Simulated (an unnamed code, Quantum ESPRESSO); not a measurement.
# 1T-HgF2, 1 layer in a field-effect set-up, part 2 of 7

How rigid are the bands of 1T-HgF2, 1 layer under field-effect doping?

Quantum ESPRESSO 7.5; plane-wave DFT, PBE, GBRV ultrasoft pseudopotentials; geometry by the unnamed code with PAW datasets.

So far: The structure; Geometry from the unnamed code.

### 3. SCF with pw.x: neutral sheet, no gate

The neutral sheet is the reference for densities and bands.

Level of this step: plane-wave DFT, PBE, GBRV ultrasoft pseudopotentials (Quantum ESPRESSO 7.5).

File g0.in:

```
&control
  prefix = 'g0'
  outdir = './out'
  pseudo_dir = './pseudo'
  calculation = 'scf'
  tprnfor = .true.
  tefield = .true.
  dipfield = .true.
/
&system
  ibrav = 0
  nat = 3
  ntyp = 2
  ecutwfc = 40
  ecutrho = 200
  occupations = 'smearing'
  smearing = 'fd'
  degauss = 0.004
  edir = 3
  emaxpos = 0.227743
  eopreg = 0.01
  eamp = 0.0
  nbnd = 19
/
&electrons
  conv_thr = 1e-07
  mixing_beta = 0.4
  electron_maxstep = 120
  mixing_mode = 'local-TF'
/
ATOMIC_SPECIES
  F   18.9984  f_pbe_v1.4.uspp.F.UPF
  Hg  200.5920  hg_pbe_v1.uspp.F.UPF
CELL_PARAMETERS angstrom
  3.68834212525118 0.00000000000000 0.00000000000000
  -1.84417106262559 3.19419797831581 0.00000000000000
  0.00000000000000 0.00000000000000 24.19257585780000
ATOMIC_POSITIONS crystal
  F   0.666666666667 0.333333333333 0.458700472225
  Hg  -0.000000000000 -0.000000000000 0.499999966292
  F   0.333333333333 0.666666666667 0.541299561483
K_POINTS automatic
  18 18 1 0 0 0
```

Started as:

```sh
OMP_NUM_THREADS=1 mpirun -n 4 pw.x -nk 4 -in g0.in > g0.out
```

The program printed:

```text
Program PWSCF v.7.5 starts
[citation notice left out]

     Parallel version (MPI & OpenMP), running on       4 processor cores
     Number of MPI processes:                 4
     Threads/MPI process:                     1

     MPI processes distributed on     1 nodes
[...]
Current dimensions of program PWSCF are:
     Max number of different atomic species (ntypx) = 10
     Max number of k-points (npk) =  40000
     Max angular momentum in pseudopotentials (lmaxx) =  4
     Presently no symmetry can be used with electric field

     K-points division:     npool     =       4
     Subspace diagonalization in iterative solution of the eigenvalue problem:
     a serial algorithm will be used

     G-vector sticks info
     --------------------
     sticks:   dense  smooth     PW     G-vecs:    dense   smooth      PW
     Sum         673     535    169                91993    65555   12093

     Using Slab Decomposition

     bravais-lattice index     =            0
     lattice parameter (alat)  =       6.9700  a.u.
     unit-cell volume          =    1923.4094 (a.u.)^3
     number of atoms/cell      =            3
     number of atomic types    =            2
     number of electrons       =        26.00
     number of Kohn-Sham states=           19
     kinetic-energy cutoff     =      40.0000  Ry
     charge density cutoff     =     200.0000  Ry
     scf convergence threshold =      1.0E-07
     mixing beta               =       0.4000
     number of iterations used =            8  local-TF  mixing
     Exchange-correlation= SLA  PW   PBE  PBE
                           (   1   4   3   4   0   0   0)

     celldm(1)=   6.969956  celldm(2)=   0.000000  celldm(3)=   0.000000
     celldm(4)=   0.000000  celldm(5)=   0.000000  celldm(6)=   0.000000

     crystal axes: (cart. coord. in units of alat)
               a(1) = (   1.000000   0.000000   0.000000 )
               a(2) = (  -0.500000   0.866025   0.000000 )
               a(3) = (   0.000000   0.000000   6.559201 )

     reciprocal axes: (cart. coord. in units 2 pi/alat)
               b(1) = (  1.000000  0.577350 -0.000000 )
               b(2) = (  0.000000  1.154701  0.000000 )
               b(3) = (  0.000000 -0.000000  0.152458 )

     PseudoPot. # 1 for F  read from file:
     ./pseudo/f_pbe_v1.4.uspp.F.UPF
     Pseudo is Ultrasoft, Zval =  7.0
     Generated by new atomic code, or converted to UPF format
     Using radial grid of  799 points,  4 beta functions with:
                l(1) =   0
                l(2) =   0
                l(3) =   1
                l(4) =   1
     Q(r) pseudized with  8 coefficients,  rinner =    0.950   0.950   0.950

     PseudoPot. # 2 for Hg read from file:
     ./pseudo/hg_pbe_v1.uspp.F.UPF
     Pseudo is Ultrasoft + core correction, Zval = 12.0
     Generated by new atomic code, or converted to UPF format
     Using radial grid of  985 points,  6 beta functions with:
                l(1) =   0
                l(2) =   0
                l(3) =   1
                l(4) =   1
                l(5) =   2
                l(6) =   2
     Q(r) pseudized with  8 coefficients,  rinner =    2.000   2.000   2.000
                                                       2.000   2.000

     atomic species   valence    mass     pseudopotential
     F                 7.00    18.99840     F ( 1.00)
     Hg               12.00   200.59200     Hg( 1.00)

     No symmetry found

   Cartesian axes

     site n.     atom                  positions (alat units)
         1        F      tau(   1) = (   0.5000000   0.2886751   3.0087084  )
         2        Hg     tau(   2) = (   0.0000000   0.0000000   3.2796001  )
         3        F      tau(   3) = (  -0.0000000   0.5773503   3.5504924  )

     number of k points=   164  Fermi-Dirac smearing, width (Ry)=  0.0040

     Number of k-points >= 100: set verbosity='high' to print them.

     Dense  grid:    91993 G-vectors     FFT dimensions: (  32,  32, 216)

     Smooth grid:    65555 G-vectors     FFT dimensions: (  30,  30, 192)

     Initial potential from superposition of free atoms

     starting charge      25.9999, renormalised to      26.0000

     negative rho (up, down):  4.438E-04 0.000E+00

     Adding external electric field

     Computed dipole along edir(3) :
        Dipole                0.0000 Ry au,          0.0000 Debye
        Dipole field          0.0000 Ry au,

        Potential amp.       -0.0000 Ry
        Total length         45.2602 bohr

     Starting wfcs are   17 randomized atomic wfcs +    2 random wfcs

     Self-consistent Calculation

     iteration #  1     ecut=    40.00 Ry     beta= 0.40
     Davidson diagonalization with overlap
     ethr =  1.00E-02,  avg # of iterations =  9.2

     negative rho (up, down):  1.246E-06 0.000E+00

     Adding external electric field

     Computed dipole along edir(3) :
        Dipole               -0.0153 Ry au,         -0.0388 Debye
        Dipole field         -0.0001 Ry au,

        Potential amp.        0.0090 Ry
        Total length         45.2602 bohr

     total energy              =    -205.00954325 Ry
     estimated scf accuracy    <       0.48783288 Ry

     iteration #  2     ecut=    40.00 Ry     beta= 0.40
[...]
negative rho (up, down):  4.115E-06 0.000E+00

[...]
Dipole               -0.0204 Ry au,         -0.0519 Debye
[...]
total energy              =    -204.97505155 Ry
     estimated scf accuracy    <       0.14516000 Ry

     iteration #  3     ecut=    40.00 Ry     beta= 0.40
[...]
negative rho (up, down):  3.305E-03 0.000E+00

[...]
Dipole                0.0115 Ry au,          0.0291 Debye
[...]
total energy              =    -204.98795005 Ry
     estimated scf accuracy    <       0.01833019 Ry

     iteration #  4     ecut=    40.00 Ry     beta= 0.40
[...]
negative rho (up, down):  5.921E-03 0.000E+00

[...]
Dipole                0.0355 Ry au,          0.0903 Debye
[...]
total energy              =    -204.98729586 Ry
     estimated scf accuracy    <       0.00419722 Ry

     iteration #  5     ecut=    40.00 Ry     beta= 0.40
[...]
negative rho (up, down):  6.652E-03 0.000E+00

[...]
Dipole                0.0658 Ry au,          0.1672 Debye
[...]
total energy              =    -204.98817564 Ry
     estimated scf accuracy    <       0.00114341 Ry

     iteration #  6     ecut=    40.00 Ry     beta= 0.40
[...]
negative rho (up, down):  6.495E-03 0.000E+00

[...]
Dipole                0.0683 Ry au,          0.1737 Debye
[...]
total energy              =    -204.98836501 Ry
     estimated scf accuracy    <       0.00037837 Ry

     iteration #  7     ecut=    40.00 Ry     beta= 0.40
[...]
negative rho (up, down):  5.186E-03 0.000E+00

[...]
Dipole                0.0801 Ry au,          0.2036 Debye
[...]
total energy              =    -204.98834116 Ry
     estimated scf accuracy    <       0.00014476 Ry

     iteration #  8     ecut=    40.00 Ry     beta= 0.40
[...]
negative rho (up, down):  2.905E-03 0.000E+00

[...]
Dipole                0.0546 Ry au,          0.1388 Debye
[...]
total energy              =    -204.98826550 Ry
     estimated scf accuracy    <       0.00010877 Ry

     iteration #  9     ecut=    40.00 Ry     beta= 0.40
[...]
negative rho (up, down):  2.377E-03 0.000E+00

[...]
Dipole                0.0408 Ry au,          0.1036 Debye
[...]
total energy              =    -204.98824194 Ry
     estimated scf accuracy    <       0.00008351 Ry

     iteration # 10     ecut=    40.00 Ry     beta= 0.40
[...]
negative rho (up, down):  1.628E-03 0.000E+00

[...]
Dipole                0.0202 Ry au,          0.0513 Debye
[...]
total energy              =    -204.98820862 Ry
     estimated scf accuracy    <       0.00004831 Ry

     iteration # 11     ecut=    40.00 Ry     beta= 0.40
[...]
negative rho (up, down):  1.071E-03 0.000E+00

[...]
Dipole                0.0073 Ry au,          0.0185 Debye
[...]
total energy              =    -204.98819758 Ry
     estimated scf accuracy    <       0.00001604 Ry

     iteration # 12     ecut=    40.00 Ry     beta= 0.40
[...]
negative rho (up, down):  9.855E-04 0.000E+00

[...]
Dipole                0.0033 Ry au,          0.0084 Debye
[...]
total energy              =    -204.98819657 Ry
     estimated scf accuracy    <       0.00000908 Ry

     iteration # 13     ecut=    40.00 Ry     beta= 0.40
[...]
negative rho (up, down):  5.909E-04 0.000E+00

[...]
Dipole                0.0014 Ry au,          0.0034 Debye
[...]
total energy              =    -204.98819313 Ry
     estimated scf accuracy    <       0.00000525 Ry

     iteration # 14     ecut=    40.00 Ry     beta= 0.40
[...]
negative rho (up, down):  5.223E-04 0.000E+00

[...]
Dipole                0.0008 Ry au,          0.0019 Debye
[...]
total energy              =    -204.98819380 Ry
     estimated scf accuracy    <       0.00000077 Ry

     iteration # 15     ecut=    40.00 Ry     beta= 0.40
[...]
negative rho (up, down):  4.165E-04 0.000E+00

[...]
Dipole                0.0004 Ry au,          0.0010 Debye
[...]
total energy              =    -204.98819364 Ry
     estimated scf accuracy    <       0.00000033 Ry

     iteration # 16     ecut=    40.00 Ry     beta= 0.40
[...]
negative rho (up, down):  3.827E-04 0.000E+00

[...]
Dipole                0.0003 Ry au,          0.0008 Debye
[...]
total energy              =    -204.98819363 Ry
     estimated scf accuracy    <       0.00000011 Ry

     iteration # 17     ecut=    40.00 Ry     beta= 0.40
[...]
negative rho (up, down):  3.857E-04 0.000E+00

[...]
Dipole                0.0001 Ry au,          0.0001 Debye
[...]
End of self-consistent calculation

     Number of k-points >= 100: set verbosity='high' to print the bands.

     the Fermi energy is    -5.2102 ev

!    total energy              =    -204.98819362 Ry
     estimated scf accuracy    <       0.00000003 Ry
     smearing contrib. (-TS)   =      -0.00000000 Ry
     internal energy E=F+TS    =    -204.98819361 Ry

     The total energy is F=E-TS. E is the sum of the following terms:
     one-electron contribution =   -1244.55616287 Ry
     hartree contribution      =     633.09914725 Ry
     xc contribution           =     -57.71159526 Ry
     ewald contribution        =     464.18041726 Ry
     electric field correction =       0.00000000 Ry

     convergence has been achieved in  17 iterations

     negative rho (up, down):  3.857E-04 0.000E+00

     Forces acting on atoms (cartesian axes, Ry/au):

     atom    1 type  1   force =    -0.00000003   -0.00000026   -0.00083220
     atom    2 type  2   force =     0.00000005    0.00000007    0.00006661
     atom    3 type  1   force =    -0.00000002    0.00000018    0.00076559

     Total force =     0.001133     Total SCF correction =     0.000286
     SCF correction compared to forces is large: reduce conv_thr to get better values

[...]
=------------------------------------------------------------------------------=
   JOB DONE.
=------------------------------------------------------------------------------=
```

Numbers from this step:

- free energy: -2789.0065 eV
- Fermi energy: -5.210 eV
- dipole along the normal: 2.08e-5 e·Å
- valence top, on the run's zero: -6.155 eV
- conduction bottom, on the run's zero: -4.388 eV
- gap by band count: 1.767 eV

The run needed 17 iterations to bring the estimated error under 1e-07 Ry.

### 4. Valence density

The density shows how far the electrons spill into the vacuum.

File g0.rho.in:

```
&inputpp
  prefix = 'g0'
  outdir = './out'
  filplot = 'g0.rho.dat'
  plot_num = 0
/
```

Started as:

```sh
OMP_NUM_THREADS=1 mpirun -n 4 pp.x -in g0.rho.in > g0.rho.out
```

The program printed:

```text
[banner, memory and clock lines left out]
Program POST-PROC v.7.5 starts

          URL

     ./out/g0.save/

     IMPORTANT: XC functional enforced from input :
     Exchange-correlation= PBE
                           (   1   4   3   4   0   0   0)
     Any further DFT definition will be discarded
     Please, verify this is what you really want

     negative rho (up, down):  3.857E-04 0.000E+00

     Adding external electric field

     Computed dipole along edir(3) :
        Dipole                0.0001 Ry au,          0.0001 Debye
        Dipole field          0.0000 Ry au,

        Potential amp.       -0.0000 Ry
        Total length         45.2602 bohr

     Calling punch_plot, plot_num =   0
     Writing data to file  g0.rho.dat
     Message from routine chdens:
     namelist plot not found or invalid, exiting
```

Read from the output:

- electrons by integration: 26.00 e

The valence density, planar mean oscillates, so the rows of the table below give means over windows of 1 Å about each position, cut where the curve ends. Its maxima inside the range that stand out by 2 % of the span (Å: e/Å³): 11.2: 0.849, 12.1: 0.834, 13.0: 0.849. Its minima: 11.6: 0.672, 12.5: 0.672.

Mean over planes. Table of valence density, planar mean by z; means over each step:

```tsv
z (Å)	valence density, planar mean (e/Å³)
8	2.3e-5
9	8.2e-4
10	0.0396
11	0.622
12	0.751
13	0.704
14	0.0881
15	0.00167
16	4.6e-5
```

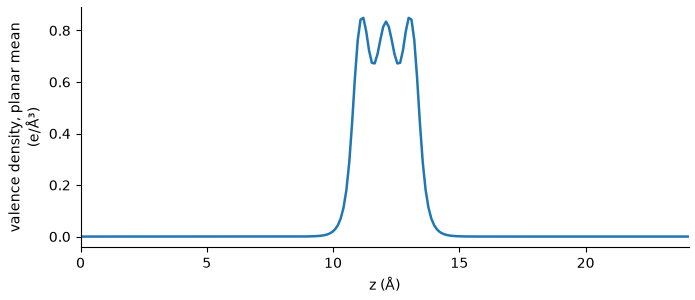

Valence density, planar mean, plotted against z.

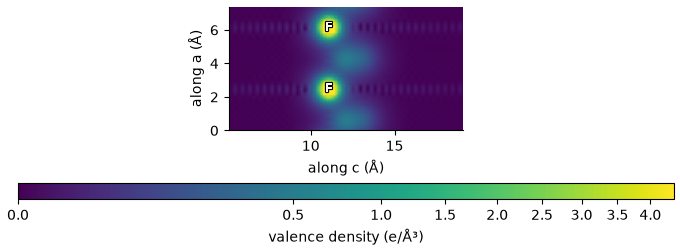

Valence density in the ca plane at fractional y = 0.333, with atoms of F within 0.2 Å of it. It is the smooth field of the valence electrons, not physical close to the nuclei. The colour scale is stretched toward low values. The far vacuum is left out of the map.

### 5. Potential by pp.x

The neutral sheet's potential is written as the reference.

File g0.pot.in:

```
&inputpp
  prefix = 'g0'
  outdir = './out'
  filplot = 'g0.pot.dat'
  plot_num = 11
/
```

Started as:

```sh
OMP_NUM_THREADS=1 mpirun -n 4 pp.x -in g0.pot.in > g0.pot.out
```

(Part 2 of 7 ends here.)

[Logs are printed without paths, hosts, clocks, repeated set-up lines and the standing remarks that a program may print on its own settings, such as how far it seeks lower states.]

[Hosts, paths, dates, database ids (printed as entryN), source tags and the programs' standing remarks are cut or masked in the printed files.]

[Maps of the electrostatic potential energy from the unnamed code leave out the sawtooth potential of an applied field or a dipole correction, so their vacuum need not be flat; planar profiles and work functions include it.]
